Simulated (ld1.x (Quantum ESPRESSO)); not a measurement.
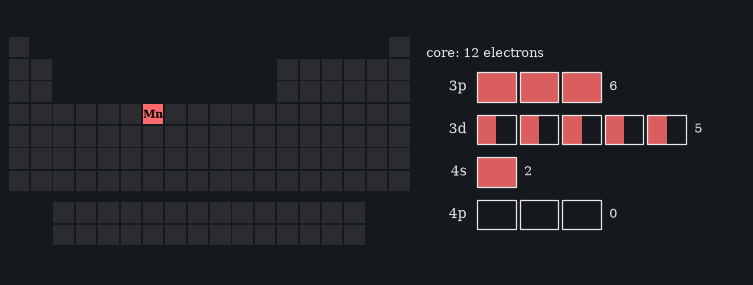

Left, the place of manganese in the periodic table; right, the valence shells of the reference configuration: a box for each of the 2l + 1 orbitals, shaded by the share of the shell that is filled, with the electron count at the right.

# Pseudopotential generation for Mn (part 1 of 2)

System: manganese (Mn, Z = 25), core [Ne] 3s2, reference valence 3p6 3d5 4s2 4p0, valence charge 13.
Method: PAW potential, PBE, scalar-relativistic, made with ld1.x (Quantum ESPRESSO) 7.5.

Input file:
```
 &input
   title='Mn', zed=25., rel=1, dft='PBE', iswitch=3,
   config='[Ar] 3d5 4s2 4p0',
   nld=3, rlderiv=2.65, eminld=-6.0, emaxld=5.0, deld=0.02
 /
 &inputp
   pseudotype=3, lpaw=.true., tm=.true., lloc=-1, rcloc=1.20,
   nlcc=.true., new_core_ps=.true., rcore=0.65,
   which_augfun='BG', rmatch_augfun=0.95,
   file_pseudopw='Mn.UPF', file_wfcaegen='ae.wfc', file_wfcncgen='nc.wfc', file_beta='beta', file_chi='chi', file_wfcusgen='us.wfc'
 /
6
4S  1  0   2.00   0.00  1.95  2.45  0.0
4S  1  0   0.00   2.05  1.95  2.45  0.0
3P  2  1   6.00   0.00  1.30  1.45  0.0
4P  3  1   0.00   0.00  1.30  1.45  0.0
3D  3  2   5.00   0.00  1.00  1.35  0.0
3D  3  2   0.00   0.10  1.00  1.35  0.0
 &test
   configts(1)='3p6 3d5 4s2 4p0'
 /
```

Input of the test run:
```
 &input
   title='Mn', zed=25., rel=1, dft='PBE', iswitch=2,
   config='[Ar] 3d5 4s2 4p0'
 /
 &test
   file_pseudo='Mn.UPF', nconf=8,
   configts(1)='3p6 3d5 4s2 4p0',
   configts(2)='3p6 3d5 4s1 4p0',
   configts(3)='3p6 3d5 4s0 4p0',
   configts(4)='3p6 3d4 4s0 4p0',
   configts(5)='3p6 3d6 4s0 4p0',
   configts(6)='3p6 3d5 4s1 4p1',
   configts(7)='3p6 3d5.5 4s1.5 4p0',
   configts(8)='3p6 3d6 4s1 4p0'
 /
```

Command:
```bash
ld1.x < Mn.in > Mn.out
```

The program's output:
```
     Program LD1 v.7.5
     --------------------------- All-electron run ----------------------------

     Mn
     scalar relativistic calculation

     atomic number is 25.00
     dft =PBE   lsd =0 sic =0 latt =0  beta=0.20 tr2=1.0E-14
     Exchange-correlation= PBE
                           (   1   4   3   4   0   0   0)
     mesh =1187 r(mesh) = 100.09544 a.u. xmin = -7.00 dx = 0.01250
     1 Ry =  13.60569312 eV, c = 137.03599908

     n l     nl                  e(Ry)          e(Ha)          e(eV)
     1 0     1S 1( 2.00)      -472.5632      -236.2816     -6429.5493
     2 0     2S 1( 2.00)       -54.6792       -27.3396      -743.9485
     2 1     2P 1( 6.00)       -46.3180       -23.1590      -630.1890
     3 0     3S 1( 2.00)        -6.3120        -3.1560       -85.8792
     3 1     3P 1( 6.00)        -4.0125        -2.0063       -54.5931
     3 2     3D 1( 5.00)        -0.4977        -0.2488        -6.7709
     4 0     4S 1( 2.00)        -0.3753        -0.1877        -5.1069
     4 1     4P 1( 0.00)        -0.1007        -0.0504        -1.3704

     final scf error:  4.0E-15 reached in  30 iterations

     Etot =   -2316.594182 Ry,   -1158.297091 Ha,  -31518.869530 eV

     Ekin =    2342.158424 Ry,    1171.079212 Ha,   31866.688766 eV
     Encl =   -5530.002709 Ry,   -2765.001355 Ha,  -75239.519833 eV
     Eh   =     975.096519 Ry,     487.548260 Ha,   13266.864008 eV
     Exc  =    -103.846416 Ry,     -51.923208 Ha,   -1412.902472 eV

     normalization and overlap integrals

     s(1S/1S) =  1.000000  <r> =   0.0609  <r2> =    0.0050  r(max) =   0.0400
     s(2S/2S) =  1.000000  <r> =   0.2794  <r2> =    0.0922  r(max) =   0.2331
     s(2P/2P) =  1.000000  <r> =   0.2471  <r2> =    0.0751  r(max) =   0.1885
     s(3S/3S) =  1.000000  <r> =   0.8515  <r2> =    0.8370  r(max) =   0.7361
     s(3P/3P) =  1.000000  <r> =   0.9042  <r2> =    0.9647  r(max) =   0.7547
     s(3D/3D) =  1.000000  <r> =   1.2233  <r2> =    2.0288  r(max) =   0.7642
     s(4S/4S) =  1.000000  <r> =   3.0940  <r2> =   11.1372  r(max) =   2.5058
     s(4P/4P) =  1.000000  <r> =   4.5354  <r2> =   24.7127  r(max) =   3.4251

     ------------------------ End of All-electron run ------------------------

     --------------------- Generating PAW atomic setup --------------------

      Generating local potential from pseudized AE potential:
      Matching radius rcloc =   1.2000

      Local pseudo, rcloc= 1.199 Estimated cut-off energy=    17.27 Ry

      Computing core charge for nlcc:

       r > 0.66 : true rho core
      Core charge pseudized with two Bessel functions
      Integrated core pseudo-charge :   3.20
      Wfc-us  4S rcutus= 2.475  Estimated cut-off energy=     7.22 Ry
      Wfc-us  4S rcutus= 2.475  Estimated cut-off energy=    12.81 Ry
      Wfc-us  3P rcutus= 1.464  Estimated cut-off energy=    39.21 Ry
      Wfc-us  4P rcutus= 1.464  Estimated cut-off energy=    72.90 Ry
      Wfc-us  3D rcutus= 1.358  Estimated cut-off energy=    62.23 Ry
      Wfc-us  3D rcutus= 1.358  Estimated cut-off energy=    65.75 Ry

     Required augmentation: BG   radius:    0.950000
     Message from routine us2paw:
     WARNING: using Bloechl style augmentation functions is not a good idea, as analytical overlap are not implemented in pwscf: use BESSEL or GAUSS instead.
     Message from routine us2paw:
     WARNING: using Bloechl style augmentation functions is not a good idea, as analytical overlap are not implemented in pwscf: use BESSEL or GAUSS instead.
     Message from routine us2paw:
     WARNING: using Bloechl style augmentation functions is not a good idea, as analytical overlap are not implemented in pwscf: use BESSEL or GAUSS instead.
     Message from routine us2paw:
     WARNING: using Bloechl style augmentation functions is not a good idea, as analytical overlap are not implemented in pwscf: use BESSEL or GAUSS instead.
     Message from routine us2paw:
     WARNING: using Bloechl style augmentation functions is not a good idea, as analytical overlap are not implemented in pwscf: use BESSEL or GAUSS instead.
     Message from routine us2paw:
     WARNING: using Bloechl style augmentation functions is not a good idea, as analytical overlap are not implemented in pwscf: use BESSEL or GAUSS instead.
     Message from routine us2paw:
     WARNING: using Bloechl style augmentation functions is not a good idea, as analytical overlap are not implemented in pwscf: use BESSEL or GAUSS instead.
     Message from routine us2paw:
     WARNING: using Bloechl style augmentation functions is not a good idea, as analytical overlap are not implemented in pwscf: use BESSEL or GAUSS instead.
     Message from routine us2paw:
     WARNING: using Bloechl style augmentation functions is not a good idea, as analytical overlap are not implemented in pwscf: use BESSEL or GAUSS instead.
     Message from routine us2paw:
     WARNING: using Bloechl style augmentation functions is not a good idea, as analytical overlap are not implemented in pwscf: use BESSEL or GAUSS instead.
     Message from routine us2paw:
     WARNING: using Bloechl style augmentation functions is not a good idea, as analytical overlap are not implemented in pwscf: use BESSEL or GAUSS instead.
     Message from routine us2paw:
     WARNING: using Bloechl style augmentation functions is not a good idea, as analytical overlap are not implemented in pwscf: use BESSEL or GAUSS instead.
     Message from routine us2paw:
     WARNING: using Bloechl style augmentation functions is not a good idea, as analytical overlap are not implemented in pwscf: use BESSEL or GAUSS instead.
     Message from routine us2paw:
     WARNING: using Bloechl style augmentation functions is not a good idea, as analytical overlap are not implemented in pwscf: use BESSEL or GAUSS instead.
     Message from routine us2paw:
     WARNING: using Bloechl style augmentation functions is not a good idea, as analytical overlap are not implemented in pwscf: use BESSEL or GAUSS instead.
     Message from routine us2paw:
     WARNING: using Bloechl style augmentation functions is not a good idea, as analytical overlap are not implemented in pwscf: use BESSEL or GAUSS instead.
     Message from routine us2paw:
     WARNING: using Bloechl style augmentation functions is not a good idea, as analytical overlap are not implemented in pwscf: use BESSEL or GAUSS instead.
     Message from routine us2paw:
     WARNING: using Bloechl style augmentation functions is not a good idea, as analytical overlap are not implemented in pwscf: use BESSEL or GAUSS instead.
     Message from routine us2paw:
     WARNING: using Bloechl style augmentation functions is not a good idea, as analytical overlap are not implemented in pwscf: use BESSEL or GAUSS instead.
     Message from routine us2paw:
     WARNING: using Bloechl style augmentation functions is not a good idea, as analytical overlap are not implemented in pwscf: use BESSEL or GAUSS instead.
     Message from routine us2paw:
     WARNING: using Bloechl style augmentation functions is not a good idea, as analytical overlap are not implemented in pwscf: use BESSEL or GAUSS instead.
     Message from routine us2paw:
     WARNING: using Bloechl style augmentation functions is not a good idea, as analytical overlap are not implemented in pwscf: use BESSEL or GAUSS instead.
     Message from routine us2paw:
     WARNING: using Bloechl style augmentation functions is not a good idea, as analytical overlap are not implemented in pwscf: use BESSEL or GAUSS instead.
     Message from routine us2paw:
     WARNING: using Bloechl style augmentation functions is not a good idea, as analytical overlap are not implemented in pwscf: use BESSEL or GAUSS instead.
     Message from routine us2paw:
     WARNING: using Bloechl style augmentation functions is not a good idea, as analytical overlap are not implemented in pwscf: use BESSEL or GAUSS instead.
     Gaussians generated with zeta:    33.518006

     Estimated PAW energy = -229.102759 Ryd

     The PAW screened D coefficients
     0.90203     1.19706     0.00000     0.00000     0.00000     0.00000
     1.19706     1.65452     0.00000     0.00000     0.00000     0.00000
     0.00000     0.00000    -1.35640     0.24868     0.00000     0.00000
     0.00000     0.00000     0.24868    -0.00633     0.00000     0.00000
     0.00000     0.00000     0.00000     0.00000    -1.31181    -0.79324
     0.00000     0.00000     0.00000     0.00000    -0.79324    -0.47457

     The PAW descreened D coefficients (US)
    -2.60014    -3.32833     0.00000     0.00000     0.00000     0.00000
    -3.32833    -4.22886     0.00000     0.00000     0.00000     0.00000
     0.00000     0.00000     7.90185    -1.17553     0.00000     0.00000
     0.00000     0.00000    -1.17553    -1.14984     0.00000     0.00000
     0.00000     0.00000     0.00000     0.00000     8.01804     5.34910
     0.00000     0.00000     0.00000     0.00000     5.34910     3.56534

     ------------------- End of pseudopotential generation -------------------

     --------------------------- All-electron run ----------------------------

     Mn
     scalar relativistic calculation

     atomic number is 25.00
     dft = SLA  PW   PBX  PBC   lsd =0 sic =0 latt =0  beta=0.20 tr2=1.0E-14
     Exchange-correlation=  SLA  PW   PBX  PBC
                           (   1   4   3   4   0   0   0)
     mesh =1187 r(mesh) = 100.09544 a.u. xmin = -7.00 dx = 0.01250
     1 Ry =  13.60569312 eV, c = 137.03599908

     n l     nl                  e(Ry)          e(Ha)          e(eV)
     1 0     1S 1( 2.00)      -472.5632      -236.2816     -6429.5493
     2 0     2S 1( 2.00)       -54.6792       -27.3396      -743.9485
     2 1     2P 1( 6.00)       -46.3180       -23.1590      -630.1890
     3 0     3S 1( 2.00)        -6.3120        -3.1560       -85.8792
     3 1     3P 1( 6.00)        -4.0125        -2.0063       -54.5931
     3 2     3D 1( 5.00)        -0.4977        -0.2488        -6.7709
     4 0     4S 1( 2.00)        -0.3753        -0.1877        -5.1069
     4 1     4P 1( 0.00)        -0.1007        -0.0504        -1.3704

     final scf error:  4.0E-15 reached in  30 iterations

     Etot =   -2316.594182 Ry,   -1158.297091 Ha,  -31518.869530 eV

     Ekin =    2342.158424 Ry,    1171.079212 Ha,   31866.688766 eV
     Encl =   -5530.002709 Ry,   -2765.001355 Ha,  -75239.519833 eV
     Eh   =     975.096519 Ry,     487.548260 Ha,   13266.864008 eV
     Exc  =    -103.846416 Ry,     -51.923208 Ha,   -1412.902472 eV

     normalization and overlap integrals

     s(1S/1S) =  1.000000  <r> =   0.0609  <r2> =    0.0050  r(max) =   0.0400
     s(2S/2S) =  1.000000  <r> =   0.2794  <r2> =    0.0922  r(max) =   0.2331
     s(2P/2P) =  1.000000  <r> =   0.2471  <r2> =    0.0751  r(max) =   0.1885
     s(3S/3S) =  1.000000  <r> =   0.8515  <r2> =    0.8370  r(max) =   0.7361
     s(3P/3P) =  1.000000  <r> =   0.9042  <r2> =    0.9647  r(max) =   0.7547
     s(3D/3D) =  1.000000  <r> =   1.2233  <r2> =    2.0288  r(max) =   0.7642
     s(4S/4S) =  1.000000  <r> =   3.0940  <r2> =   11.1372  r(max) =   2.5058
     s(4P/4P) =  1.000000  <r> =   4.5354  <r2> =   24.7127  r(max) =   3.4251

     ------------------------ End of All-electron run ------------------------

     Computing logarithmic derivative in   2.65089
     Computing logarithmic derivative in   2.65089
     Computing the partial wave expansion
     R is outside the sphere for l=    0 j= 0.00
     R is outside the sphere for l=    0 j= 0.00
     R is outside the sphere for l=    1 j= 0.00
     R is outside the sphere for l=    1 j= 0.00
     R is outside the sphere for l=    2 j= 0.00
     R is outside the sphere for l=    2 j= 0.00

     ---------------------- Testing the pseudopotential ----------------------

     Mn
     scalar relativistic calculation

     atomic number is 25.00   valence charge is 13.00
     dft = SLA  PW   PBX  PBC   lsd =0 sic =0 latt =0  beta=0.20 tr2=1.0E-14
     mesh =1187 r(mesh) = 100.09544 xmin = -7.00 dx = 0.01250

     n l     nl             e AE (Ry)        e PS (Ry)    De AE-PS (Ry)
     2 1     3P   1( 6.00)       -4.01252       -4.01252        0.00000
     3 2     3D   1( 5.00)       -0.49765       -0.49766        0.00001
     1 0     4S   1( 2.00)       -0.37535       -0.37535        0.00000
     3 1     4P   1( 0.00)       -0.10072       -0.10072       -0.00000

     eps = 6.0E-16  iter =  6

     Etot =   -2316.594182 Ry,   -1158.297091 Ha,  -31518.869530 eV
     Etotps =  -229.102771 Ry,    -114.551385 Ha,   -3117.101995 eV

     Ekin =     189.899111 Ry,      94.949555 Ha,    2583.709024 eV
     Encl =    -440.462597 Ry,    -220.231298 Ha,   -5992.798921 eV
     Ehrt =     125.307127 Ry,      62.653563 Ha,    1704.890310 eV
     Ecxc =    -103.846412 Ry,     -51.923206 Ha,   -1412.902408 eV
     (Ecc =      -4.941184 Ry,      -2.470592 Ha,     -67.228236 eV)

     ---------------------- End of pseudopotential test ----------------------
```

Output of the test run (extracts):
```
     ---------------------- Testing the pseudopotential ----------------------

     Mn
     scalar relativistic calculation

     atomic number is 25.00   valence charge is 13.00
     dft =SLA  PW   PBX  PBC   lsd =0 sic =0 latt =0  beta=0.20 tr2=1.0E-14
     mesh =1187 r(mesh) = 100.09544 xmin = -7.00 dx = 0.01250

     n l     nl             e AE (Ry)        e PS (Ry)    De AE-PS (Ry)
     2 1     3P   1( 6.00)       -4.01252       -4.01252        0.00000
     3 2     3D   1( 5.00)       -0.49765       -0.49766        0.00001
     1 0     4S   1( 2.00)       -0.37535       -0.37535        0.00000
     3 1     4P   1( 0.00)       -0.10072       -0.10072       -0.00000

     eps = 5.9E-16  iter =  6

     Etot =   -2316.594182 Ry,   -1158.297091 Ha,  -31518.869530 eV
     Etotps =  -229.102771 Ry,    -114.551385 Ha,   -3117.101995 eV

     Ekin =     189.899111 Ry,      94.949555 Ha,    2583.709024 eV
     Encl =    -440.462597 Ry,    -220.231298 Ha,   -5992.798921 eV
     Ehrt =     125.307127 Ry,      62.653563 Ha,    1704.890310 eV
     Ecxc =    -103.846412 Ry,     -51.923206 Ha,   -1412.902408 eV
     (Ecc =      -4.941184 Ry,      -2.470592 Ha,     -67.228236 eV)

     ---------------------- End of pseudopotential test ----------------------

     ---------------------- Testing the pseudopotential ----------------------

     Mn
     scalar relativistic calculation

     atomic number is 25.00   valence charge is 13.00
     dft =SLA  PW   PBX  PBC   lsd =0 sic =0 latt =0  beta=0.20 tr2=1.0E-14
     mesh =1187 r(mesh) = 100.09544 xmin = -7.00 dx = 0.01250

     n l     nl             e AE (Ry)        e PS (Ry)    De AE-PS (Ry)
     2 1     3P   1( 6.00)       -4.61791       -4.61096       -0.00694  !
     3 2     3D   1( 5.00)       -1.09569       -1.08657       -0.00912  !
     1 0     4S   1( 1.00)       -0.87298       -0.90354        0.03056  !
     3 1     4P   1( 0.00)       -0.52869       -0.54487        0.01618  !

     eps = 7.4E-15  iter = 29

     Etot =   -2315.975618 Ry,   -1157.987809 Ha,  -31510.453542 eV
     Etotps =  -228.470645 Ry,    -114.235322 Ha,   -3108.501483 eV
     dEtot_ae =       0.618564 Ry
     dEtot_ps =       0.632126 Ry,   Delta E=      -0.013562 Ry

     Ekin =     181.459210 Ry,      90.729605 Ha,    2468.878330 eV
     Encl =    -424.572600 Ry,    -212.286300 Ha,   -5776.604506 eV
     Ehrt =     117.838984 Ry,      58.919492 Ha,    1603.281054 eV
     Ecxc =    -103.196239 Ry,     -51.598120 Ha,   -1404.056360 eV
     (Ecc =      -4.941184 Ry,      -2.470592 Ha,     -67.228236 eV)

     ---------------------- End of pseudopotential test ----------------------

     ---------------------- Testing the pseudopotential ----------------------

     Mn
     scalar relativistic calculation

     atomic number is 25.00   valence charge is 13.00
     dft =SLA  PW   PBX  PBC   lsd =0 sic =0 latt =0  beta=0.20 tr2=1.0E-14
     mesh =1187 r(mesh) = 100.09544 xmin = -7.00 dx = 0.01250

     n l     nl             e AE (Ry)        e PS (Ry)    De AE-PS (Ry)
     2 1     3P   1( 6.00)       -5.32345       -5.33915        0.01569  !
     3 2     3D   1( 5.00)       -1.78734       -1.80922        0.02189  !
     1 0     4S   1( 0.00)       -1.42860       -1.50719        0.07858  !
     3 1     4P   1( 0.00)       -1.02115       -1.02115        0.00000

     eps = 7.0E-15  iter = 33

     Etot =   -2314.829120 Ry,   -1157.414560 Ha,  -31494.854637 eV
     Etotps =  -227.270579 Ry,    -113.635290 Ha,   -3092.173757 eV
     dEtot_ae =       1.765062 Ry
     dEtot_ps =       1.832192 Ry,   Delta E=      -0.067130 Ry

     Ekin =     174.048227 Ry,      87.024113 Ha,    2368.046759 eV
     Encl =    -408.178456 Ry,    -204.089228 Ha,   -5553.550816 eV
     Ehrt =     109.416964 Ry,      54.708482 Ha,    1488.693641 eV
     Ecxc =    -102.557314 Ry,     -51.278657 Ha,   -1395.363341 eV
     (Ecc =      -4.941184 Ry,      -2.470592 Ha,     -67.228236 eV)

     ---------------------- End of pseudopotential test ----------------------

     ---------------------- Testing the pseudopotential ----------------------

     Mn
     scalar relativistic calculation

     atomic number is 25.00   valence charge is 13.00
     dft =SLA  PW   PBX  PBC   lsd =0 sic =0 latt =0  beta=0.20 tr2=1.0E-14
     mesh =1187 r(mesh) = 100.09544 xmin = -7.00 dx = 0.01250

     n l     nl             e AE (Ry)        e PS (Ry)    De AE-PS (Ry)
     2 1     3P   1( 6.00)       -6.63637       -6.67407        0.03770  !
     3 2     3D   1( 4.00)       -3.02839       -3.07501        0.04662  !
     1 0     4S   1( 0.00)       -2.21721       -2.35910        0.14189  !
     3 1     4P   1( 0.00)       -1.72124       -1.77812        0.05688  !

     eps = 6.5E-15  iter = 26

     Etot =   -2312.438988 Ry,   -1156.219494 Ha,  -31462.335241 eV
     Etotps =  -224.847036 Ry,    -112.423518 Ha,   -3059.199771 eV
     dEtot_ae =       4.155194 Ry
     dEtot_ps =       4.255735 Ry,   Delta E=      -0.100541 Ry

     Ekin =     167.267374 Ry,      83.633687 Ha,    2275.788563 eV
     Encl =    -386.291810 Ry,    -193.145905 Ha,   -5255.767827 eV
     Ehrt =      95.395354 Ry,      47.697677 Ha,    1297.919914 eV
     Ecxc =    -101.217954 Ry,     -50.608977 Ha,   -1377.140421 eV
     (Ecc =      -4.941184 Ry,      -2.470592 Ha,     -67.228236 eV)

     ---------------------- End of pseudopotential test ----------------------

     ---------------------- Testing the pseudopotential ----------------------

     Mn
     scalar relativistic calculation

     atomic number is 25.00   valence charge is 13.00
     dft =SLA  PW   PBX  PBC   lsd =0 sic =0 latt =0  beta=0.20 tr2=1.0E-14
     mesh =1187 r(mesh) = 100.09544 xmin = -7.00 dx = 0.01250

     n l     nl             e AE (Ry)        e PS (Ry)    De AE-PS (Ry)
     2 1     3P   1( 6.00)       -4.25272       -4.25429        0.00156
     3 2     3D   1( 6.00)       -0.78680       -0.79357        0.00676  !
     1 0     4S   1( 0.00)       -0.76259       -0.80575        0.04316  !
     3 1     4P   1( 0.00)       -0.45155       -0.45155        0.00000

     eps = 5.3E-15  iter = 32

     Etot =   -2316.093436 Ry,   -1158.046718 Ha,  -31512.056536 eV
     Etotps =  -228.548491 Ry,    -114.274245 Ha,   -3109.560628 eV
     dEtot_ae =       0.500746 Ry
     dEtot_ps =       0.554280 Ry,   Delta E=      -0.053534 Ry

     Ekin =     177.404881 Ry,      88.702440 Ha,    2413.716366 eV
     Encl =    -424.196932 Ry,    -212.098466 Ha,   -5771.493283 eV
     Ehrt =     121.744260 Ry,      60.872130 Ha,    1656.415039 eV
     Ecxc =    -103.500699 Ry,     -51.750350 Ha,   -1408.198750 eV
     (Ecc =      -4.941184 Ry,      -2.470592 Ha,     -67.228236 eV)

     ---------------------- End of pseudopotential test ----------------------
```

(Continued in part 2.) Outcome of the run: generated, but the overlap operator is not positive, so unusable.

Time and hardware: the run behind this took 2.8 s of wall time on one thread (processor not recorded).
